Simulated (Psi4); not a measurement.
**Single-point calculation, with input and output: BClF2**

- system: BClF2, SMILES FB(F)Cl
- method: r2SCAN/def2-SVP, RKS (Psi4 1.11)

The geometry comes from this level: PBE0-D4/def2-TZVP.

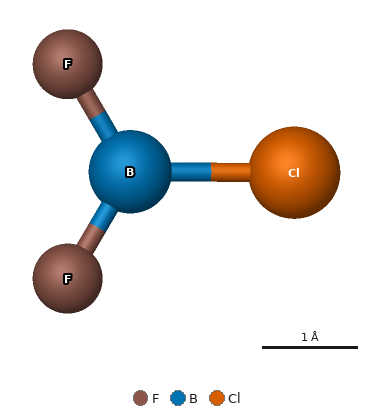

*The structure as given in the input (ball-and-stick view, seen on its broad side).*

The input (bclf2.py)
```python
import psi4

psi4.set_memory(1600000000)
psi4.set_num_threads(1)
psi4.core.set_output_file('bclf2.out', False)

m = psi4.geometry("""
F     -0.173700    -1.254300    -0.546300
B     -0.067100    -0.041300    -0.062000
F     -1.011600     0.830100    -0.317700
Cl     1.307900     0.405300     0.905700
symmetry c1
""")

psi4.set_options({
    'basis': 'def2-SVP',
    'reference': 'rks',
    'scf_type': 'df',
    'scf_initial_accelerator': 'none',
})

energy_value = psi4.energy('r2scan')
print(f'r2scan energy: {energy_value:.10f} Eh')
```

Run on 1 thread of INTEL XEON PLATINUM @ 2.30GHz (Emerald Rapids), 24 GiB of memory available, shared host.

Command:
```bash
python bclf2.py
```

Log
```
=> Loading Basis Set <=

    Name: DEF2-SVP
    Role: ORBITAL
    Keyword: BASIS

         ---------------------------------------------------------
                                   SCF
                              RKS Reference
                        1 Threads,   1525 MiB Core
         ---------------------------------------------------------

  ==> Geometry <==

    Molecular point group: c1
    Full point group: C1

    Geometry (in Angstrom), charge = 0, multiplicity = 1:

       Center              X                  Y                   Z               Mass
    ------------   -----------------  -----------------  -----------------  -----------------
         F           -0.441377764839    -1.321689954871    -0.719852828738    18.998403162730
         B           -0.334777764839    -0.108689954871    -0.235552828738    11.009305360000
         F           -1.279277764839     0.762710045129    -0.491252828738    18.998403162730
         CL           1.040222235161     0.337910045129     0.732147171262    34.968852682000

  Running in c1 symmetry.

  Rotational constants: A =      0.34803  B =      0.15670  C =      0.10805 [cm^-1]
  Rotational constants: A =  10433.74377  B =   4697.87926  C =   3239.33978 [MHz]
  Nuclear repulsion =  142.136300753478139

  Charge       = 0
  Multiplicity = 1
  Electrons    = 40
  Nalpha       = 20
  Nbeta        = 20

  ==> Algorithm <==

  SCF Algorithm Type is DF.
  DIIS enabled.
  MOM disabled.
  Fractional occupation disabled.
  Guess Type is SAD.
  Energy threshold   = 1.00e-06
  Density threshold  = 1.00e-06
  Integral threshold = 1.00e-12

  ==> Primary Basis <==

  Basis Set: DEF2-SVP
    Blend: DEF2-SVP
    Number of shells: 26
    Number of basis functions: 60
    Number of Cartesian functions: 64
    Spherical Harmonics?: true
    Max angular momentum: 2

  ==> DFT Potential <==

   => LibXC <=

    Version 7.1.2

   => Composite Functional: R2SCAN <=

    r2SCAN Meta-GGA XC Functional  (0.1021/acs.jpclett.0c02405)

    Deriv               =              1
    GGA                 =           TRUE
    Meta                =           TRUE

    Exchange Hybrid     =          FALSE
    MP2 Hybrid          =          FALSE

   => Exchange Functionals <=

    1.0000   XC_MGGA_X_R2SCAN

   => Correlation Functionals <=

    1.0000   XC_MGGA_C_R2SCAN

   => LibXC Density Thresholds  <==

    XC_MGGA_C_R2SCAN:  1.00E-15
    XC_MGGA_X_R2SCAN:  1.00E-11

   => Molecular Quadrature <=

    Radial Scheme          =       TREUTLER
    Pruning Scheme         =           NONE
    Nuclear Scheme         =       TREUTLER

    Blocking Scheme        =         OCTREE
    BS radius alpha        =              1
    Pruning alpha          =              1
    Radial Points          =             75
    Spherical Points       =            302
    Total Points           =          86307
    Total Blocks           =            711
    Max Points             =            256
    Max Functions          =             58
    Weights Tolerance      =       1.00E-15

   => Loading Basis Set <=

    Name: (DEF2-SVP AUX)
    Role: JKFIT
    Keyword: DF_BASIS_SCF

  ==> Integral Setup <==

  DFHelper Memory: AOs need 0.011 GiB; user supplied 0.814 GiB.
  SCF_SUBTYPE=INCORE selected. In-core MEM_DF algorithm will be used.
  Using in-core AOs.

  ==> MemDFJK: Density-Fitted J/K Matrices <==

    J tasked:                   Yes
    K tasked:                    No
    wK tasked:                   No
    Memory [MiB]:               833
    Algorithm:                 Core
    Schwarz Cutoff:           1E-12
    Mask sparsity (%):       1.5000
    Fitting Condition:        1E-10

   => Auxiliary Basis Set <=

  Basis Set: (DEF2-SVP AUX)
    Blend: DEF2-UNIVERSAL-JKFIT
    Number of shells: 113
    Number of basis functions: 357
    Number of Cartesian functions: 430
    Spherical Harmonics?: true
    Max angular momentum: 4

  Cached 100.0% of DFT collocation blocks in 0.303 [GiB].

  Minimum eigenvalue in the overlap matrix is 2.0254840355E-02.
  Reciprocal condition number of the overlap matrix is 5.6900232694E-03.
    Using symmetric orthogonalization.

  ==> Pre-Iterations <==

  SCF Guess: Superposition of Atomic Densities via on-the-fly atomic UHF (no occupation information).

   -------------------------
    Irrep   Nso     Nmo
   -------------------------
     A         60      60
   -------------------------
    Total      60      60
   -------------------------

  ==> Iterations <==

                           Total Energy        Delta E     RMS |[F,P]|

   @DF-RKS iter SAD:  -684.16544114417206   -6.84165e+02   0.00000e+00
   @DF-RKS iter   1:  -684.38510800514189   -2.19667e-01   7.61933e-03 DIIS
   @DF-RKS iter   2:  -684.32235825036673    6.27498e-02   1.06970e-02 DIIS
   @DF-RKS iter   3:  -684.45172768096495   -1.29369e-01   1.35968e-03 DIIS
   @DF-RKS iter   4:  -684.45447418224580   -2.74650e-03   9.33643e-05 DIIS
   @DF-RKS iter   5:  -684.45448519737579   -1.10151e-05   5.81237e-05 DIIS
   @DF-RKS iter   6:  -684.45449206960325   -6.87223e-06   1.43064e-05 DIIS
   @DF-RKS iter   7:  -684.45449244833003   -3.78727e-07   8.65219e-07 DIIS
  Energy and wave function converged.

  ==> Post-Iterations <==

   Electrons on quadrature grid:
      Ntotal   =   40.0000065335 ; deviation = 6.534e-06

    Orbital Energies [Eh]
    ---------------------

    Doubly Occupied:

       1A   -101.191525     2A    -24.531081     3A    -24.531003
       4A     -9.392598     5A     -7.140875     6A     -7.134987
       7A     -7.133203     8A     -6.800086     9A     -1.202877
      10A     -1.174687    11A     -0.822631    12A     -0.553061
      13A     -0.518404    14A     -0.485927    15A     -0.476274
      16A     -0.417292    17A     -0.403284    18A     -0.391128
      19A     -0.332878    20A     -0.316097

    Virtual:

      21A     -0.019059    22A      0.053624    23A      0.154039
      24A      0.177332    25A      0.218438    26A      0.272929
      27A      0.395549    28A      0.405664    29A      0.609153
      30A      0.628120    31A      0.711131    32A      0.716323
      33A      0.735458    34A      0.748342    35A      0.887858
      36A      0.912148    37A      1.031028    38A      1.072067
      39A      1.171288    40A      1.196079    41A      1.216020
      42A      1.238353    43A      1.287700    44A      1.309823
      45A      1.331366    46A      1.467528    47A      1.512910
      48A      1.513364    49A      1.683211    50A      1.828739
      51A      3.003989    52A      3.009854    53A      3.019740
      54A      3.056186    55A      3.184273    56A      3.261171
      57A      3.392520    58A      3.636133    59A      3.781623
      60A      3.883385

    Final Occupation by Irrep:
              A
    DOCC [    20 ]
    NA   [    20 ]
    NB   [    20 ]

  @DF-RKS Final Energy:  -684.45449244833003

   => Energetics <=

    Nuclear Repulsion Energy =            142.1363007534781389
    One-Electron Energy =               -1229.2930154741929982
    Two-Electron Energy =                 455.8877824402998158
    DFT Exchange-Correlation Energy =     -53.1855601679149430
    Empirical Dispersion Energy =           0.0000000000000000
    VV10 Nonlocal Energy =                  0.0000000000000000
    Total Energy =                       -684.4544924483300292

Computation Completed

Properties will be evaluated at   0.000000,   0.000000,   0.000000 [a0]

Properties computed using the SCF density matrix

 Multipole Moments:

 ------------------------------------------------------------------------------------
     Multipole            Electronic (a.u.)      Nuclear  (a.u.)        Total (a.u.)
 ------------------------------------------------------------------------------------

 L = 1.  Multiply by 2.5417464519 to convert [e a0] to [Debye]
 Dipole X            :         -0.9462931            0.9901965            0.0439033
 Dipole Y            :         -0.3070690            0.3216348            0.0145658
 Dipole Z            :         -0.6658104            0.6969061            0.0310958
 Magnitude           :                                                    0.0557370

 ------------------------------------------------------------------------------------

	total time  =          2 seconds =       0.03 minutes
```

Standard output
```
r2scan energy: -684.4544924483 Eh
```

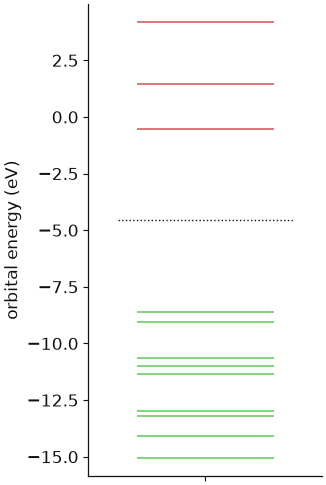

*Orbital energies near the frontier; the dotted line parts filled from empty levels, and levels within 0.02 eV of each other stand side by side.*

Highest filled −8.60 eV, lowest empty −0.52 eV, 8.08 eV apart.

Key numbers

| quantity | value |
| --- | --- |
| outcome | converged |
| total energy | −684.454492 hartree |
| basis functions | 60 |
| HOMO | −8.60 eV |
| LUMO | −0.52 eV |
| dipole moment | 0.14 D |
| wall time | 3 s |
| peak memory | 0.49 GiB |
